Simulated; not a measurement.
**Molecular dynamics of CH4AlF (part 1 of 3)**

System: CH4AlF.
Method: RHF/cc-pVDZ.

It belongs to a series of runs on one base structure; here: dynamics from the start. Figures and captions count atoms from 1; the log counts them from 0 in places.

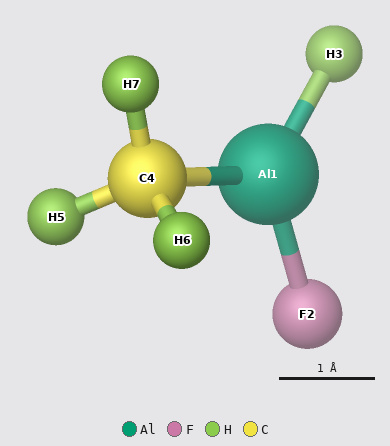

*The starting structure (ball-and-stick view, seen at a tilt; atoms are numbered from 1 in the order of the input). Sticks mark near contacts.*

Bond lengths as drawn: Al–C 1.96 Å, Al–F 1.68 Å, Al–H 1.58 Å and C–H 1.09 to 1.10 Å.

### Results in brief

```tsv
quantity	value
outcome	finished
mean temperature over the second half	187 K
trajectory	250 steps, 62.5 fs
ensemble	nve
temperature in the input	400.0 K
time step	0.25 fs
potential energy (last step)	−10384.5371 eV
mean-field energy (last step)	−10384.5371 eV
largest force (length of the vector) (last step)	1.511 eV/Å
hardware	1 thread of AMD EPYC (Zen 3), 64 GiB of memory available, shared host
wall time	5.8 min
peak memory	0.12 GiB
```

### Remarks

So short a trajectory is not equilibrated.

### Input
```yaml
crystal:
  periodic: [false, false, false]
  atoms:
    - { symbol: Al, position_ang: [0.015392, 0.000923, -0.048573] }
    - { symbol: F, position_ang: [-0.016907, -0.004292, 1.634811] }
    - { symbol: H, position_ang: [1.453488, 0.001967, -0.694791] }
    - { symbol: C, position_ang: [-1.70567, 0.001807, -0.986075] }
    - { symbol: H, position_ang: [-2.27655, -0.90171, -0.744384] }
    - { symbol: H, position_ang: [-2.317859, 0.85499, -0.674257] }
    - { symbol: H, position_ang: [-1.587594, 0.046315, -2.072432] }
basis:
  gaussian: { orbitals: cc-pVDZ }
hamiltonian:
  xc: hf
md:
  timestep: 0.25
  n_steps: 250
  ensemble: nve
  temperature: 400.0
  initial_velocities: maxwell_boltzmann
  seed: 521402
  masses: [{ species: H, mass: 2.014 }]
```

Command:
```bash
dft run input.yaml --threads 1 --pin off --max-ram 2048MiB --backend cpu --events-out ev --progress --plain --runs-dir out
```

### Log
```
Engine: dft, x86_64-unknown-linux-gnu
Functional definition: HF
  exchange = exact_x
  correlation = 0
702 factors; integrals over basis functions are off by at most 4.2e-4 eV
mean field evaluation 1: about -10382.0432 eV, gradient 3.4e1 eV
mean field evaluation 2: about -10382.0440 eV, gradient 3.4e1 eV
mean field evaluation 4: about -10384.6182 eV, gradient 2.3e0 eV
mean field evaluation 8: about -10384.6419 eV, gradient 2.4e-2 eV
mean field -10384.64193795 eV, -381.6285522566 hartree, gradient 1.6e-5 eV, S^2 0.000000; 0 other end points of the search recorded, 0 dependent functions left out
the calculation of the forces begins
reference -10384.64193795 eV, -381.6285522566 hartree; 16, 16 occupied and 50, 50 virtual orbitals, 702 factors
md step     0: t =     0.00 fs  T =   400.0 K  F+E_penalty+E_count = -10384.64193795 eV  E_kin = 0.258520 eV  conserved = -10384.38341795 eV  (24 SCF iters)
these checks for a lower state are left out or cut short: starts, cluster_reference, orbital_swaps, neighbouring_geometries, increment
702 factors; integrals over basis functions are off by at most 4.2e-4 eV
mean field -10384.64130081 eV, -381.6285288420 hartree, gradient 1.6e-5 eV, S^2 0.000000; 0 other end points of the search recorded, 0 dependent functions left out
the calculation of the forces begins
reference -10384.64130081 eV, -381.6285288420 hartree; 16, 16 occupied and 50, 50 virtual orbitals, 702 factors
md step     1: t =     0.25 fs  T =   399.0 K  F+E_penalty+E_count = -10384.64130081 eV  E_kin = 0.257885 eV  conserved = -10384.38341609 eV  (23 SCF iters)
[... from here on the SCF iterations and repeated set-up lines of each step are left out, up to the last step ...]
md step     2: t =     0.50 fs  T =   396.1 K  F+E_penalty+E_count = -10384.63943906 eV  E_kin = 0.256027 eV  conserved = -10384.38341173 eV  (23 SCF iters)
md step     3: t =     0.75 fs  T =   391.5 K  F+E_penalty+E_count = -10384.63642018 eV  E_kin = 0.253015 eV  conserved = -10384.38340519 eV  (23 SCF iters)
md step     4: t =     1.00 fs  T =   385.2 K  F+E_penalty+E_count = -10384.63234688 eV  E_kin = 0.248950 eV  conserved = -10384.38339681 eV  (23 SCF iters)
md step     5: t =     1.25 fs  T =   377.5 K  F+E_penalty+E_count = -10384.62735158 eV  E_kin = 0.243965 eV  conserved = -10384.38338706 eV  (23 SCF iters)
md step     6: t =     1.50 fs  T =   368.6 K  F+E_penalty+E_count = -10384.62158983 eV  E_kin = 0.238214 eV  conserved = -10384.38337625 eV  (23 SCF iters)
md step     7: t =     1.75 fs  T =   358.8 K  F+E_penalty+E_count = -10384.61523388 eV  E_kin = 0.231869 eV  conserved = -10384.38336484 eV  (23 SCF iters)
md step     8: t =     2.00 fs  T =   348.3 K  F+E_penalty+E_count = -10384.60846581 eV  E_kin = 0.225113 eV  conserved = -10384.38335328 eV  (23 SCF iters)
md step     9: t =     2.25 fs  T =   337.5 K  F+E_penalty+E_count = -10384.60147078 eV  E_kin = 0.218129 eV  conserved = -10384.38334190 eV  (22 SCF iters)
md step    10: t =     2.50 fs  T =   326.6 K  F+E_penalty+E_count = -10384.59443102 eV  E_kin = 0.211100 eV  conserved = -10384.38333109 eV  (23 SCF iters)
md step    11: t =     2.75 fs  T =   316.0 K  F+E_penalty+E_count = -10384.58751986 eV  E_kin = 0.204199 eV  conserved = -10384.38332117 eV  (23 SCF iters)
md step    12: t =     3.00 fs  T =   305.7 K  F+E_penalty+E_count = -10384.58089664 eV  E_kin = 0.197584 eV  conserved = -10384.38331240 eV  (23 SCF iters)
md step    13: t =     3.25 fs  T =   296.1 K  F+E_penalty+E_count = -10384.57470226 eV  E_kin = 0.191397 eV  conserved = -10384.38330501 eV  (23 SCF iters)
md step    14: t =     3.50 fs  T =   287.4 K  F+E_penalty+E_count = -10384.56905543 eV  E_kin = 0.185756 eV  conserved = -10384.38329919 eV  (23 SCF iters)
md step    15: t =     3.75 fs  T =   279.7 K  F+E_penalty+E_count = -10384.56404962 eV  E_kin = 0.180755 eV  conserved = -10384.38329507 eV  (23 SCF iters)
md step    16: t =     4.00 fs  T =   273.0 K  F+E_penalty+E_count = -10384.55975093 eV  E_kin = 0.176458 eV  conserved = -10384.38329274 eV  (23 SCF iters)
md step    17: t =     4.25 fs  T =   267.5 K  F+E_penalty+E_count = -10384.55619665 eV  E_kin = 0.172904 eV  conserved = -10384.38329224 eV  (23 SCF iters)
md step    18: t =     4.50 fs  T =   263.2 K  F+E_penalty+E_count = -10384.55339472 eV  E_kin = 0.170101 eV  conserved = -10384.38329354 eV  (23 SCF iters)
md step    19: t =     4.75 fs  T =   260.0 K  F+E_penalty+E_count = -10384.55132391 eV  E_kin = 0.168027 eV  conserved = -10384.38329660 eV  (23 SCF iters)
md step    20: t =     5.00 fs  T =   257.8 K  F+E_penalty+E_count = -10384.54993501 eV  E_kin = 0.166634 eV  conserved = -10384.38330129 eV  (25 SCF iters)
md step    21: t =     5.25 fs  T =   256.6 K  F+E_penalty+E_count = -10384.54915275 eV  E_kin = 0.165845 eV  conserved = -10384.38330744 eV  (23 SCF iters)
md step    22: t =     5.50 fs  T =   256.2 K  F+E_penalty+E_count = -10384.54887860 eV  E_kin = 0.165564 eV  conserved = -10384.38331483 eV  (23 SCF iters)
md step    23: t =     5.75 fs  T =   256.3 K  F+E_penalty+E_count = -10384.54899455 eV  E_kin = 0.165671 eV  conserved = -10384.38332319 eV  (23 SCF iters)
md step    24: t =     6.00 fs  T =   256.9 K  F+E_penalty+E_count = -10384.54936753 eV  E_kin = 0.166035 eV  conserved = -10384.38333218 eV  (23 SCF iters)
md step    25: t =     6.25 fs  T =   257.6 K  F+E_penalty+E_count = -10384.54985480 eV  E_kin = 0.166513 eV  conserved = -10384.38334144 eV  (23 SCF iters)
md step    26: t =     6.50 fs  T =   258.3 K  F+E_penalty+E_count = -10384.55030987 eV  E_kin = 0.166959 eV  conserved = -10384.38335057 eV  (23 SCF iters)
md step    27: t =     6.75 fs  T =   258.7 K  F+E_penalty+E_count = -10384.55058910 eV  E_kin = 0.167230 eV  conserved = -10384.38335913 eV  (23 SCF iters)
md step    28: t =     7.00 fs  T =   258.7 K  F+E_penalty+E_count = -10384.55055851 eV  E_kin = 0.167192 eV  conserved = -10384.38336668 eV  (23 SCF iters)
md step    29: t =     7.25 fs  T =   258.0 K  F+E_penalty+E_count = -10384.55010086 eV  E_kin = 0.166728 eV  conserved = -10384.38337280 eV  (23 SCF iters)
md step    30: t =     7.50 fs  T =   256.5 K  F+E_penalty+E_count = -10384.54912227 eV  E_kin = 0.165745 eV  conserved = -10384.38337702 eV  (23 SCF iters)
md step    31: t =     7.75 fs  T =   254.0 K  F+E_penalty+E_count = -10384.54755869 eV  E_kin = 0.164180 eV  conserved = -10384.38337913 eV  (23 SCF iters)
md step    32: t =     8.00 fs  T =   250.7 K  F+E_penalty+E_count = -10384.54538072 eV  E_kin = 0.162002 eV  conserved = -10384.38337884 eV  (23 SCF iters)
md step    33: t =     8.25 fs  T =   246.4 K  F+E_penalty+E_count = -10384.54259758 eV  E_kin = 0.159222 eV  conserved = -10384.38337597 eV  (23 SCF iters)
md step    34: t =     8.50 fs  T =   241.2 K  F+E_penalty+E_count = -10384.53925898 eV  E_kin = 0.155888 eV  conserved = -10384.38337056 eV  (23 SCF iters)
md step    35: t =     8.75 fs  T =   235.3 K  F+E_penalty+E_count = -10384.53545487 eV  E_kin = 0.152092 eV  conserved = -10384.38336274 eV  (23 SCF iters)
md step    36: t =     9.00 fs  T =   228.9 K  F+E_penalty+E_count = -10384.53131276 eV  E_kin = 0.147960 eV  conserved = -10384.38335286 eV  (23 SCF iters)
md step    37: t =     9.25 fs  T =   222.3 K  F+E_penalty+E_count = -10384.52699235 eV  E_kin = 0.143651 eV  conserved = -10384.38334134 eV  (23 SCF iters)
md step    38: t =     9.50 fs  T =   215.6 K  F+E_penalty+E_count = -10384.52267812 eV  E_kin = 0.139349 eV  conserved = -10384.38332888 eV  (23 SCF iters)
md step    39: t =     9.75 fs  T =   209.3 K  F+E_penalty+E_count = -10384.51856921 eV  E_kin = 0.135253 eV  conserved = -10384.38331617 eV  (23 SCF iters)
md step    40: t =    10.00 fs  T =   203.6 K  F+E_penalty+E_count = -10384.51486822 eV  E_kin = 0.131564 eV  conserved = -10384.38330399 eV  (23 SCF iters)
md step    41: t =    10.25 fs  T =   198.8 K  F+E_penalty+E_count = -10384.51176890 eV  E_kin = 0.128476 eV  conserved = -10384.38329309 eV  (23 SCF iters)
md step    42: t =    10.50 fs  T =   195.2 K  F+E_penalty+E_count = -10384.50944392 eV  E_kin = 0.126160 eV  conserved = -10384.38328424 eV  (25 SCF iters)
md step    43: t =    10.75 fs  T =   193.0 K  F+E_penalty+E_count = -10384.50803348 eV  E_kin = 0.124755 eV  conserved = -10384.38327806 eV  (23 SCF iters)
md step    44: t =    11.00 fs  T =   192.4 K  F+E_penalty+E_count = -10384.50763568 eV  E_kin = 0.124361 eV  conserved = -10384.38327493 eV  (23 SCF iters)
md step    45: t =    11.25 fs  T =   193.4 K  F+E_penalty+E_count = -10384.50829994 eV  E_kin = 0.125025 eV  conserved = -10384.38327518 eV  (23 SCF iters)
md step    46: t =    11.50 fs  T =   196.1 K  F+E_penalty+E_count = -10384.51002288 eV  E_kin = 0.126744 eV  conserved = -10384.38327871 eV  (23 SCF iters)
md step    47: t =    11.75 fs  T =   200.3 K  F+E_penalty+E_count = -10384.51274841 eV  E_kin = 0.129463 eV  conserved = -10384.38328539 eV  (23 SCF iters)
md step    48: t =    12.00 fs  T =   205.9 K  F+E_penalty+E_count = -10384.51637065 eV  E_kin = 0.133076 eV  conserved = -10384.38329480 eV  (23 SCF iters)
md step    49: t =    12.25 fs  T =   212.6 K  F+E_penalty+E_count = -10384.52074034 eV  E_kin = 0.137434 eV  conserved = -10384.38330639 eV  (23 SCF iters)
md step    50: t =    12.50 fs  T =   220.3 K  F+E_penalty+E_count = -10384.52567358 eV  E_kin = 0.142354 eV  conserved = -10384.38331948 eV  (23 SCF iters)
md step    51: t =    12.75 fs  T =   228.4 K  F+E_penalty+E_count = -10384.53096252 eV  E_kin = 0.147629 eV  conserved = -10384.38333334 eV  (23 SCF iters)
md step    52: t =    13.00 fs  T =   236.8 K  F+E_penalty+E_count = -10384.53638691 eV  E_kin = 0.153040 eV  conserved = -10384.38334722 eV  (23 SCF iters)
md step    53: t =    13.25 fs  T =   245.0 K  F+E_penalty+E_count = -10384.54172577 eV  E_kin = 0.158365 eV  conserved = -10384.38336044 eV  (23 SCF iters)
md step    54: t =    13.50 fs  T =   252.8 K  F+E_penalty+E_count = -10384.54676843 eV  E_kin = 0.163396 eV  conserved = -10384.38337237 eV  (23 SCF iters)
md step    55: t =    13.75 fs  T =   259.9 K  F+E_penalty+E_count = -10384.55132426 eV  E_kin = 0.167942 eV  conserved = -10384.38338251 eV  (23 SCF iters)
md step    56: t =    14.00 fs  T =   265.9 K  F+E_penalty+E_count = -10384.55523069 eV  E_kin = 0.171840 eV  conserved = -10384.38339050 eV  (23 SCF iters)
md step    57: t =    14.25 fs  T =   270.7 K  F+E_penalty+E_count = -10384.55835908 eV  E_kin = 0.174963 eV  conserved = -10384.38339611 eV  (23 SCF iters)
md step    58: t =    14.50 fs  T =   274.2 K  F+E_penalty+E_count = -10384.56061859 eV  E_kin = 0.177219 eV  conserved = -10384.38339923 eV  (23 SCF iters)
md step    59: t =    14.75 fs  T =   276.3 K  F+E_penalty+E_count = -10384.56195791 eV  E_kin = 0.178558 eV  conserved = -10384.38339990 eV  (23 SCF iters)
md step    60: t =    15.00 fs  T =   276.9 K  F+E_penalty+E_count = -10384.56236504 eV  E_kin = 0.178967 eV  conserved = -10384.38339824 eV  (23 SCF iters)
md step    61: t =    15.25 fs  T =   276.1 K  F+E_penalty+E_count = -10384.56186543 eV  E_kin = 0.178471 eV  conserved = -10384.38339445 eV  (23 SCF iters)
md step    62: t =    15.50 fs  T =   274.1 K  F+E_penalty+E_count = -10384.56051872 eV  E_kin = 0.177130 eV  conserved = -10384.38338882 eV  (23 SCF iters)
md step    63: t =    15.75 fs  T =   270.8 K  F+E_penalty+E_count = -10384.55841439 eV  E_kin = 0.175033 eV  conserved = -10384.38338167 eV  (23 SCF iters)
md step    64: t =    16.00 fs  T =   266.6 K  F+E_penalty+E_count = -10384.55566669 eV  E_kin = 0.172293 eV  conserved = -10384.38337334 eV  (25 SCF iters)
md step    65: t =    16.25 fs  T =   261.6 K  F+E_penalty+E_count = -10384.55240898 eV  E_kin = 0.169045 eV  conserved = -10384.38336421 eV  (23 SCF iters)
md step    66: t =    16.50 fs  T =   256.0 K  F+E_penalty+E_count = -10384.54878791 eV  E_kin = 0.165433 eV  conserved = -10384.38335464 eV  (23 SCF iters)
md step    67: t =    16.75 fs  T =   250.1 K  F+E_penalty+E_count = -10384.54495751 eV  E_kin = 0.161613 eV  conserved = -10384.38334499 eV  (23 SCF iters)
md step    68: t =    17.00 fs  T =   244.1 K  F+E_penalty+E_count = -10384.54107340 eV  E_kin = 0.157738 eV  conserved = -10384.38333558 eV  (23 SCF iters)
md step    69: t =    17.25 fs  T =   238.2 K  F+E_penalty+E_count = -10384.53728733 eV  E_kin = 0.153961 eV  conserved = -10384.38332674 eV  (23 SCF iters)
md step    70: t =    17.50 fs  T =   232.7 K  F+E_penalty+E_count = -10384.53374202 eV  E_kin = 0.150423 eV  conserved = -10384.38331876 eV  (23 SCF iters)
md step    71: t =    17.75 fs  T =   227.8 K  F+E_penalty+E_count = -10384.53056652 eV  E_kin = 0.147255 eV  conserved = -10384.38331188 eV  (23 SCF iters)
md step    72: t =    18.00 fs  T =   223.7 K  F+E_penalty+E_count = -10384.52787211 eV  E_kin = 0.144566 eV  conserved = -10384.38330632 eV  (23 SCF iters)
md step    73: t =    18.25 fs  T =   220.4 K  F+E_penalty+E_count = -10384.52574873 eV  E_kin = 0.142446 eV  conserved = -10384.38330225 eV  (23 SCF iters)
md step    74: t =    18.50 fs  T =   218.1 K  F+E_penalty+E_count = -10384.52426215 eV  E_kin = 0.140962 eV  conserved = -10384.38329981 eV  (23 SCF iters)
md step    75: t =    18.75 fs  T =   216.9 K  F+E_penalty+E_count = -10384.52345178 eV  E_kin = 0.140153 eV  conserved = -10384.38329908 eV  (23 SCF iters)
md step    76: t =    19.00 fs  T =   216.7 K  F+E_penalty+E_count = -10384.52332927 eV  E_kin = 0.140029 eV  conserved = -10384.38330013 eV  (23 SCF iters)
md step    77: t =    19.25 fs  T =   217.5 K  F+E_penalty+E_count = -10384.52387786 eV  E_kin = 0.140575 eV  conserved = -10384.38330292 eV  (23 SCF iters)
md step    78: t =    19.50 fs  T =   219.3 K  F+E_penalty+E_count = -10384.52505262 eV  E_kin = 0.141745 eV  conserved = -10384.38330739 eV  (23 SCF iters)
md step    79: t =    19.75 fs  T =   222.0 K  F+E_penalty+E_count = -10384.52678162 eV  E_kin = 0.143468 eV  conserved = -10384.38331343 eV  (23 SCF iters)
md step    80: t =    20.00 fs  T =   225.4 K  F+E_penalty+E_count = -10384.52896788 eV  E_kin = 0.145647 eV  conserved = -10384.38332085 eV  (23 SCF iters)
md step    81: t =    20.25 fs  T =   229.2 K  F+E_penalty+E_count = -10384.53149249 eV  E_kin = 0.148163 eV  conserved = -10384.38332943 eV  (23 SCF iters)
md step    82: t =    20.50 fs  T =   233.5 K  F+E_penalty+E_count = -10384.53421840 eV  E_kin = 0.150880 eV  conserved = -10384.38333884 eV  (23 SCF iters)
md step    83: t =    20.75 fs  T =   237.7 K  F+E_penalty+E_count = -10384.53699549 eV  E_kin = 0.153647 eV  conserved = -10384.38334874 eV  (23 SCF iters)
md step    84: t =    21.00 fs  T =   241.8 K  F+E_penalty+E_count = -10384.53966615 eV  E_kin = 0.156307 eV  conserved = -10384.38335874 eV  (23 SCF iters)
md step    85: t =    21.25 fs  T =   245.6 K  F+E_penalty+E_count = -10384.54207178 eV  E_kin = 0.158703 eV  conserved = -10384.38336841 eV  (23 SCF iters)
md step    86: t =    21.50 fs  T =   248.6 K  F+E_penalty+E_count = -10384.54405973 eV  E_kin = 0.160682 eV  conserved = -10384.38337726 eV  (25 SCF iters)
md step    87: t =    21.75 fs  T =   250.8 K  F+E_penalty+E_count = -10384.54549077 eV  E_kin = 0.162106 eV  conserved = -10384.38338486 eV  (23 SCF iters)
md step    88: t =    22.00 fs  T =   252.0 K  F+E_penalty+E_count = -10384.54624623 eV  E_kin = 0.162855 eV  conserved = -10384.38339075 eV  (23 SCF iters)
md step    89: t =    22.25 fs  T =   252.0 K  F+E_penalty+E_count = -10384.54623522 eV  E_kin = 0.162841 eV  conserved = -10384.38339468 eV  (23 SCF iters)
md step    90: t =    22.50 fs  T =   250.7 K  F+E_penalty+E_count = -10384.54540015 eV  E_kin = 0.162004 eV  conserved = -10384.38339606 eV  (23 SCF iters)
md step    91: t =    22.75 fs  T =   248.1 K  F+E_penalty+E_count = -10384.54372257 eV  E_kin = 0.160328 eV  conserved = -10384.38339477 eV  (23 SCF iters)
md step    92: t =    23.00 fs  T =   244.2 K  F+E_penalty+E_count = -10384.54122590 eV  E_kin = 0.157835 eV  conserved = -10384.38339079 eV  (23 SCF iters)
md step    93: t =    23.25 fs  T =   239.2 K  F+E_penalty+E_count = -10384.53797671 eV  E_kin = 0.154593 eV  conserved = -10384.38338414 eV  (23 SCF iters)
md step    94: t =    23.50 fs  T =   233.2 K  F+E_penalty+E_count = -10384.53408358 eV  E_kin = 0.150709 eV  conserved = -10384.38337506 eV  (23 SCF iters)
md step    95: t =    23.75 fs  T =   226.4 K  F+E_penalty+E_count = -10384.52969344 eV  E_kin = 0.146330 eV  conserved = -10384.38336392 eV  (23 SCF iters)
md step    96: t =    24.00 fs  T =   219.1 K  F+E_penalty+E_count = -10384.52498525 eV  E_kin = 0.141634 eV  conserved = -10384.38335122 eV  (23 SCF iters)
md step    97: t =    24.25 fs  T =   211.7 K  F+E_penalty+E_count = -10384.52016165 eV  E_kin = 0.136824 eV  conserved = -10384.38333771 eV  (23 SCF iters)
md step    98: t =    24.50 fs  T =   204.4 K  F+E_penalty+E_count = -10384.51543823 eV  E_kin = 0.132114 eV  conserved = -10384.38332408 eV  (23 SCF iters)
md step    99: t =    24.75 fs  T =   197.6 K  F+E_penalty+E_count = -10384.51103199 eV  E_kin = 0.127721 eV  conserved = -10384.38331111 eV  (23 SCF iters)
md step   100: t =    25.00 fs  T =   191.6 K  F+E_penalty+E_count = -10384.50714908 eV  E_kin = 0.123850 eV  conserved = -10384.38329956 eV  (23 SCF iters)
md step   101: t =    25.25 fs  T =   186.7 K  F+E_penalty+E_count = -10384.50397299 eV  E_kin = 0.120683 eV  conserved = -10384.38329009 eV  (23 SCF iters)
md step   102: t =    25.50 fs  T =   183.2 K  F+E_penalty+E_count = -10384.50165394 eV  E_kin = 0.118371 eV  conserved = -10384.38328325 eV  (23 SCF iters)
md step   103: t =    25.75 fs  T =   181.1 K  F+E_penalty+E_count = -10384.50030032 eV  E_kin = 0.117021 eV  conserved = -10384.38327941 eV  (23 SCF iters)
```
